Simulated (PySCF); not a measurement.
# Run report: Ge3PH9 (charge −1), EPR calculation

System: Ge3PH9, charge −1, multiplicity 2.
Method: UKS BHandHLYP, IGLO-III on P, def2-TZVP-core on Ge, pcH-1 on H, non-relativistic, mean-field spin-orbit, GIAO (PySCF 2.14.0).

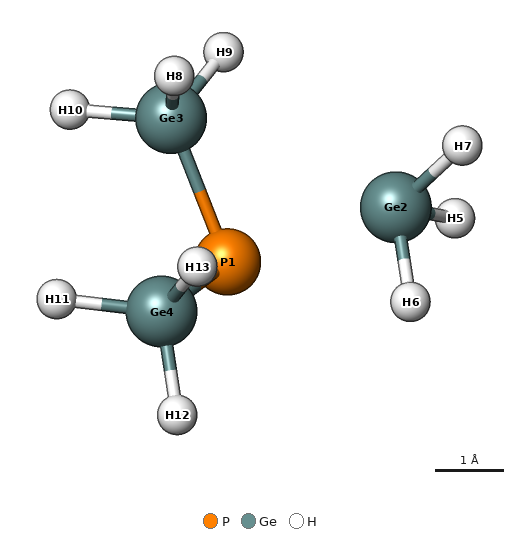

Figure 1. The input geometry (ball-and-stick view, seen at a tilt; atoms are numbered from 1 in the order of the input). Sticks mark near contacts.

Key numbers:

| quantity | value |
| --- | --- |
| outcome | converged |
| total energy | −6577.744183 hartree |
| ⟨S²⟩ | 0.760 |
| isotropic g | 2.0050 |
| hardware | 1 CPU thread, shared host |
| wall time | 6.6 min |
| peak memory | 1.7 GiB |

Input:
```
{"job": {"kind": "epr", "xc": "BHandHLYP"}, "charge": -1, "multiplicity": 2}
P     -0.239718    -1.175209    -0.642073
Ge    -0.770721    -0.311884     2.076901
Ge     1.907907    -0.390750    -0.512574
Ge    -1.045027     0.729300    -1.616788
H     -0.892683    -1.766624     2.663035
H     -2.277292     0.028230     1.777623
H     -0.555195     0.525317     3.433675
H      2.069537     1.088251    -0.063967
H      2.736276    -1.242782     0.486795
H      2.687253    -0.485989    -1.863510
H     -0.325817     1.134418    -2.940222
H     -2.536060     0.536231    -2.010586
H     -0.993850     2.003080    -0.726044
```

The first line tells a small driver script what to run in PySCF; the rest is the geometry in Å.

Run as:
```bash
OMP_NUM_THREADS=1 python <driver script> task.json out
```

The program's output:
```
UKS, coarse grid
  cycle   1  E = -6577.63196471  |g| = 1.80e+00
  cycle   2  E = -6577.64655055  |g| = 8.77e-01
  cycle   3  E = -6577.72296061  |g| = 3.56e-01
  cycle   4  E = -6577.74370456  |g| = 2.76e-02
  cycle   5  E = -6577.74408456  |g| = 9.06e-03
  cycle   6  E = -6577.74414487  |g| = 2.17e-03
  cycle   7  E = -6577.74415245  |g| = 1.14e-03
  cycle   8  E = -6577.74415429  |g| = 5.82e-04
UKS, final grid
  cycle   1  E = -6577.74418265  |g| = 2.34e-04
  cycle   2  E = -6577.74418270  |g| = 1.79e-04
  cycle   3  E = -6577.74418272  |g| = 6.73e-05
  cycle   4  E = -6577.74418273  |g| = 2.77e-05
  cycle   5  E = -6577.74418273  |g| = 1.30e-05
E = -6577.74418273 Eh   <S^2> = 0.7602 (exact 0.7500)
g shifts (ppm)      1          2          3
  rmc          -174       -174       -174
  gc              2         39         86
  oz_so        -971       2664       6628
  total       -1142       2529       6540
hyperfine (MHz)  atom isotope    a_iso     a_fc   dipolar eigenvalues
    0   31P     296.63     300.54   -133.05   -124.89    257.95
    1  73Ge    -354.45    -356.37    -31.96     12.21     19.75
    2  73Ge      -2.83      -2.80     -0.71     -0.18      0.89
    3  73Ge       6.17       6.20     -0.84      0.03      0.81
    4    1H      -1.50      -1.55     -4.13     -0.92      5.05
    5    1H      -9.55      -9.59     -4.24     -1.05      5.29
    6    1H     215.49     215.41     -3.45      0.26      3.19
    7    1H      -0.52      -0.52     -2.04     -0.67      2.71
    8    1H      -0.63      -0.63     -1.76     -0.58      2.34
    9    1H      -5.25      -5.25     -1.40     -0.65      2.05
   10    1H      10.24      10.24     -1.48     -0.63      2.11
   11    1H      -2.09      -2.09     -1.48     -0.63      2.10
   12    1H       7.97       7.96     -1.88     -0.66      2.55
```

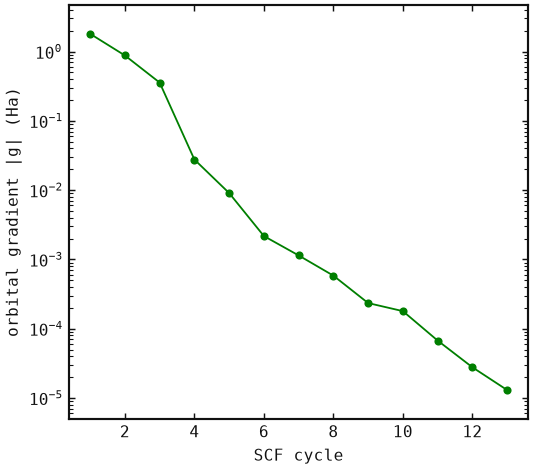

Figure 2. Convergence of the self-consistent field: orbital gradient |g| against the SCF cycle. All cycles printed in the log are drawn one after another.

Hardware: one thread of Intel Xeon 6975P-C. The machine was shared with other jobs.
